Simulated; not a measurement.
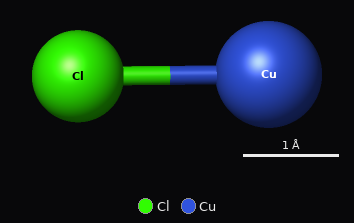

**Figure 1.** The input geometry (ball-and-stick view, seen on its broad side). Sticks mark near contacts.

# CuCl (charge +1): geometry relaxation

CuCl, charge +1, multiplicity 2, computed with r2SCAN50/6-31G*, UKS.

The geometry was optimised with r2SCAN50/6-31G*.

### Input file
```yaml
crystal:
  periodic: [false, false, false]
  atoms:
    - {symbol: Cl, position_ang: [0.867350, -0.367057, 0.494157]}
    - {symbol: Cu, position_ang: [-0.857159, 0.215261, -0.364482]}
basis:
  gaussian:
    orbitals: "6-31G*"
total_charge: 1
magnetization:
  spin_polarized: true
  initial_magnetization: 1
hamiltonian:
  xc: {name: r2SCAN50}
relax: {}
```

Launch command:
```bash
dft run input.yaml --threads 1 --pin off --max-ram 2610MiB --events-out events.jsonl --progress --plain --runs-dir runs
```

### The program's output
```
The last accepted step is kept in runs//last_step.txt (removed where the run ends without a failure and the disk answers)
Functional definition: r2SCAN50
  name "r2SCAN50"
  parameter a = 0.5
  parameter k0 = 0.174
  parameter k1 = 0.065
  parameter a1 = 4.9479
  exchange = (1 - a)*r2scan_x(k0 = k0, k1 = k1, a1 = a1) + a*exact_x
  correlation = r2scan_c
535 factors; integrals over basis functions are off by at most 1.2e-4 eV
mean field evaluation 1: about -57127.4863 eV, gradient 8.3e1 eV
mean field evaluation 2: about -56506.3581 eV, gradient 3.4e2 eV
mean field evaluation 4: about -57141.0928 eV, gradient 8.5e0 eV
mean field evaluation 8: about -57141.8999 eV, gradient 3.1e0 eV
mean field evaluation 16: about -57141.9851 eV, gradient 1.3e-2 eV
mean field evaluation 32: about -57142.1094 eV, gradient 3.4e-2 eV
mean field evaluation 64: about -57141.7775 eV, gradient 5.8e0 eV
mean field -57142.11131630 eV, -2099.9338585597 hartree, gradient 1.2e-7 eV, S^2 0.752814; 3 other end points of the search recorded, 0 dependent functions left out
the calculation of the forces begins
reference -57142.11132768 eV, -2099.9338589780 hartree; 23, 22 occupied and 32, 33 virtual orbitals, 535 factors
relax step   1: F+E_penalty+E_count = -57142.11131630 eV  Δ(F+E_penalty+E_count) = +0.000e0 eV  max|allowed force component| = 7.157e-2 eV/Å  Δτ_max = 0.0000 Å  (288 SCF iters, accepted)
these checks for a lower state are left out or cut short: starts, cluster_reference, orbital_swaps, neighbouring_geometries, increment
535 factors; integrals over basis functions are off by at most 1.2e-4 eV
mean field -57142.11147887 eV, -2099.9338645344 hartree, gradient 7.1e-6 eV, S^2 0.752788; 0 other end points of the search recorded, 0 dependent functions left out
the calculation of the forces begins
reference -57142.11149023 eV, -2099.9338649518 hartree; 23, 22 occupied and 32, 33 virtual orbitals, 535 factors
relax step   2: F+E_penalty+E_count = -57142.11147887 eV  Δ(F+E_penalty+E_count) = -1.626e-4 eV  max|allowed force component| = 6.495e-3 eV/Å  Δτ_max = 0.0021 Å  (63 SCF iters, accepted)
535 factors; integrals over basis functions are off by at most 1.2e-4 eV
mean field evaluation 96: about -57141.9843 eV, gradient 2.5e-4 eV
mean field -57142.11147887 eV, -2099.9338645344 hartree, gradient 7.1e-6 eV, S^2 0.752788; 4 other end points of the search recorded, 0 dependent functions left out
the calculation of the forces begins
reference -57142.11149023 eV, -2099.9338649518 hartree; 23, 22 occupied and 32, 33 virtual orbitals, 535 factors
Total energy: -57142.11149023 eV, -2099.9338649518 hartree
Atom 0 at     0.869191    -0.367679     0.495074 Å, force    -0.006495     0.002193    -0.003234 eV/Å
Atom 1 at    -0.859000     0.215883    -0.365399 Å, force     0.006495    -0.002193     0.003234 eV/Å
Dipole moment:    -1.217487     0.411111    -0.606191 e Å
```

### Trajectory as extended XYZ (Å, eV, eV/Å), 2 frames, from step=1 to step=2
```
2
Properties=species:S:1:pos:R:3:forces:R:3 step=1 energy=-57142.11132
Cl    0.8673   -0.3671    0.4942    0.0716  -0.0242   0.0356
Cu   -0.8572    0.2153   -0.3645   -0.0716   0.0242  -0.0356
2
Properties=species:S:1:pos:R:3:forces:R:3 step=2 energy=-57142.11148
Cl    0.8692   -0.3677    0.4951   -0.0065   0.0022  -0.0032
Cu   -0.8590    0.2159   -0.3654    0.0065  -0.0022   0.0032
```

### Results in brief

- outcome: converged
- total energy: −2099.933865 hartree
- basis functions: 55
- largest force: 0.008 eV/Å
- ⟨S²⟩: 0.753
- SCF solution under orbital rotations: stable
- hardware: 1 thread of Arm Neoverse V1, 24 GiB of memory available, shared host
- wall time: 82 s
- peak memory: 0.19 GiB
